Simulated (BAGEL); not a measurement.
# RI-MP2/def2-SVP (density fitting with qzvpp-jkfit) run of [CuN2H6]+ ([Cu(NH3)2]+)

What is the energy change on altering one bond length of [CuN2H6]+ ([Cu(NH3)2]+) at RI-MP2/def2-SVP (density fitting with qzvpp-jkfit)? 

Program for the calculation: BAGEL 1.2.2.

13 further runs of the same task are left out: 12 that didn't finish, 1 set aside as unsound or not needed.

## (1) Starting point

[CuN2H6]+: 9 atoms, total charge +1, spin state singlet. As SMILES, `[NH3]->[Cu+]<-[NH3]`. The shape comes from GFN2-xTB, which is rough for such elements, and wasn't checked as a minimum.

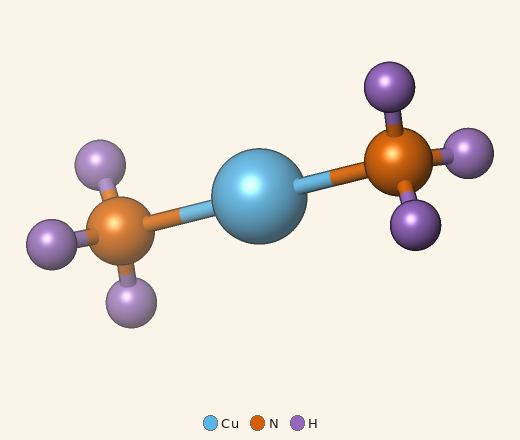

The structure, seen from a chosen angle (copper blue, nitrogen orange, hydrogen purple).

## (2) The energy at RI-MP2/def2-SVP (density fitting with qzvpp-jkfit)

The input, input.json:

```json
{ "bagel": [

{
  "title": "molecule",
  "basis": "svp",
  "df_basis": "qzvpp-jkfit",
  "angstrom": true,
  "geometry": [
    { "atom": "Cu", "xyz": [       0.000660,       0.000040,      -0.000360 ] },
    { "atom": "N", "xyz": [      -0.003670,      -0.014020,       1.977500 ] },
    { "atom": "H", "xyz": [      -0.423780,       0.835600,       2.351190 ] },
    { "atom": "H", "xyz": [       0.943570,      -0.080720,       2.347120 ] },
    { "atom": "H", "xyz": [      -0.533340,      -0.806660,       2.337110 ] },
    { "atom": "N", "xyz": [       0.003580,       0.014010,      -1.977000 ] },
    { "atom": "H", "xyz": [      -0.945950,       0.017940,      -2.346910 ] },
    { "atom": "H", "xyz": [       0.478860,      -0.805970,      -2.351600 ] },
    { "atom": "H", "xyz": [       0.480060,       0.839770,      -2.337040 ] }
  ]
},

{ "title": "hf", "charge": 1 },

{ "title": "mp2", "charge": 1, "ncore": 7 }

]}
```

Started as:

```sh
$ BAGEL_NUM_THREADS=1 BAGEL input.json > input.out
```

Standard output:

```text
* using 1 threads per process

  ===============================================================
  ===============================================================

  *** Geometry ***

  { "atom" : "Cu", "xyz" : [      0.001247,      0.000076,     -0.000680 ] },
  { "atom" : "N", "xyz" : [     -0.006935,     -0.026494,      3.736933 ] },
  { "atom" : "H", "xyz" : [     -0.800828,      1.579055,      4.443105 ] },
  { "atom" : "H", "xyz" : [      1.783089,     -0.152539,      4.435414 ] },
  { "atom" : "H", "xyz" : [     -1.007867,     -1.524366,      4.416498 ] },
  { "atom" : "N", "xyz" : [      0.006765,      0.026475,     -3.735989 ] },
  { "atom" : "H", "xyz" : [     -1.787586,      0.033902,     -4.435017 ] },
  { "atom" : "H", "xyz" : [      0.904914,     -1.523063,     -4.443880 ] },
  { "atom" : "H", "xyz" : [      0.907182,      1.586935,     -4.416366 ] },

  Number of auxiliary basis functions:      526

  Since a DF basis is specified, we compute 2- and 3-index integrals:
    o Being stored without compression. Storage requirement is 0.033 GB

  Number of basis functions:       89
  Number of electrons      :       49

    * METHOD: MOLECULE                             0.29

  *** RHF ***

  === Nuclear Repulsion ===
   181.3400431239

      * DIIS with orbital gradients will be used.

  === RHF iteration (svp) ===
      0      -1750.34562300          0.02745502           0.08
      1      -1749.76185781          0.04666405           0.07
      2      -1750.88731770          0.00359200           0.07
      3      -1750.89502028          0.00138029           0.07
      4      -1750.89635933          0.00027225           0.07
      5      -1750.89644878          0.00005699           0.07
      6      -1750.89645305          0.00001650           0.07
      7      -1750.89645345          0.00000375           0.09
      8      -1750.89645349          0.00000167           0.07
      9      -1750.89645350          0.00000102           0.07
     10      -1750.89645350          0.00000031           0.07
     11      -1750.89645350          0.00000006           0.07
     12      -1750.89645350          0.00000002           0.07
     13      -1750.89645350          0.00000001           0.07
    * SCF iteration converged.

    * Permanent dipole moment:
           (    0.000279,    -0.000069,     0.001027) a.u.

    * METHOD: HF                                   1.24

  *** RHF ***

  === Nuclear Repulsion ===
   181.3400431239

      * DIIS with orbital gradients will be used.

  === RHF iteration (svp) ===
      0      -1750.89645350          0.00000000           0.07
    * SCF iteration converged.

    * Permanent dipole moment:
           (    0.000279,    -0.000069,     0.001027) a.u.

  === DF-MP2 calculation ===

    * freezing 7 orbitals
    * 3-index integral transformation done
    * assembly done

      MP2 correlation energy:   -0.7649881425      0.05

      MP2 total energy:       -1751.6614416404

    * METHOD: MP2                                  0.22

  ===============================================================
```

Run time: 2 s. Hardware: 1 thread of AMD EPYC 7B13 (Zen 3), shared host; peak memory 0.14 GiB.

## (3) The distorted shape, same level

The input, input.json:

```json
{ "bagel" : [

{
  "title" : "molecule",
  "basis" : "svp",
  "df_basis" : "qzvpp-jkfit",
  "angstrom" : "true",
  "geometry" : [
    { "atom" : "Cu", "xyz" : [       0.424390,       0.634143,      -0.288044 ] },
    { "atom" : "N", "xyz" : [       0.420060,       0.620083,       1.689816 ] },
    { "atom" : "H", "xyz" : [      -0.000050,       1.469703,       2.063506 ] },
    { "atom" : "H", "xyz" : [       1.367300,       0.553383,       2.059436 ] },
    { "atom" : "H", "xyz" : [      -0.533340,      -0.806660,       2.337110 ] },
    { "atom" : "N", "xyz" : [       0.427310,       0.648113,      -2.264684 ] },
    { "atom" : "H", "xyz" : [      -0.522220,       0.652043,      -2.634594 ] },
    { "atom" : "H", "xyz" : [       0.902590,      -0.171867,      -2.639284 ] },
    { "atom" : "H", "xyz" : [       0.903790,       1.473873,      -2.624724 ] }
  ]
},

{ "title" : "hf", "charge" : 1 },

{ "title" : "mp2", "charge" : 1, "ncore" : 7 }

]}
```

Started as:

```sh
$ BAGEL_NUM_THREADS=1 BAGEL input.json > input.out
```

Standard output:

```text
* using 1 threads per process

  ===============================================================
  ===============================================================

  *** Geometry ***

  { "atom" : "Cu", "xyz" : [      0.801981,      1.198357,     -0.544324 ] },
  { "atom" : "N", "xyz" : [      0.793798,      1.171787,      3.193289 ] },
  { "atom" : "H", "xyz" : [     -0.000094,      2.777336,      3.899461 ] },
  { "atom" : "H", "xyz" : [      2.583823,      1.045742,      3.891770 ] },
  { "atom" : "H", "xyz" : [     -1.007867,     -1.524366,      4.416498 ] },
  { "atom" : "N", "xyz" : [      0.807499,      1.224756,     -4.279633 ] },
  { "atom" : "H", "xyz" : [     -0.986853,      1.232183,     -4.978661 ] },
  { "atom" : "H", "xyz" : [      1.705648,     -0.324782,     -4.987524 ] },
  { "atom" : "H", "xyz" : [      1.707916,      2.785216,     -4.960010 ] },

  Number of auxiliary basis functions:      526

  Since a DF basis is specified, we compute 2- and 3-index integrals:
    o Being stored without compression. Storage requirement is 0.033 GB

  Number of basis functions:       89
  Number of electrons      :       49

    * METHOD: MOLECULE                             0.30

  *** RHF ***

  === Nuclear Repulsion ===
   178.2326813526

      * DIIS with orbital gradients will be used.

  === RHF iteration (svp) ===
      0      -1750.12382001          0.02833528           0.08
      1      -1746.41281337          0.08126429           0.07
      2      -1750.67200971          0.00934411           0.08
      3      -1750.71771103          0.00321575           0.07
      4      -1750.72742988          0.00133931           0.07
      5      -1750.72919153          0.00037126           0.07
      6      -1750.72940787          0.00013806           0.08
      7      -1750.72943511          0.00006767           0.07
      8      -1750.72944047          0.00002893           0.07
      9      -1750.72944162          0.00001219           0.07
     10      -1750.72944192          0.00000852           0.08
     11      -1750.72944204          0.00000366           0.09
     12      -1750.72944206          0.00000116           0.07
     13      -1750.72944207          0.00000061           0.07
     14      -1750.72944207          0.00000039           0.08
     15      -1750.72944207          0.00000013           0.07
     16      -1750.72944207          0.00000007           0.08
     17      -1750.72944207          0.00000004           0.07
     18      -1750.72944207          0.00000002           0.08
     19      -1750.72944207          0.00000001           0.07
    * SCF iteration converged.

    * Permanent dipole moment:
           (    0.163138,     0.243853,    -0.125459) a.u.

    * METHOD: HF                                   1.75

  *** RHF ***

  === Nuclear Repulsion ===
   178.2326813526

      * DIIS with orbital gradients will be used.

  === RHF iteration (svp) ===
      0      -1750.72944207          0.00000000           0.08
    * SCF iteration converged.

    * Permanent dipole moment:
           (    0.163138,     0.243853,    -0.125458) a.u.

  === DF-MP2 calculation ===

    * freezing 7 orbitals
    * 3-index integral transformation done
    * assembly done

      MP2 correlation energy:   -0.7870435641      0.06

      MP2 total energy:       -1751.5164856305

    * METHOD: MP2                                  0.25

  ===============================================================
```

Wall time 2.5 s (1 thread of AMD EPYC 7B13 (Zen 3), shared host); peak memory 0.14 GiB.

## (4) Summary of results

Level: RI-MP2/def2-SVP (density fitting with qzvpp-jkfit), 7 core orbitals frozen.

```
                                                         quantity           value
                                        first shape: total energy  -1751.66144 Eh
         first shape: correlation energy (7 core orbitals frozen)      -765.0 mEh
                                    distorted shape: total energy  -1751.51649 Eh
     distorted shape: correlation energy (7 core orbitals frozen)      -787.0 mEh
energy change with the N2–H5 bond stretched from 1.019 to 1.834 Å        3.944 eV
```

With the N2–H5 bond stretched from 1.019 to 1.834 Å the energy rises by 3.94 eV (91 kcal/mol). The first shape isn't relaxed at this level, so the change isn't measured from a minimum.
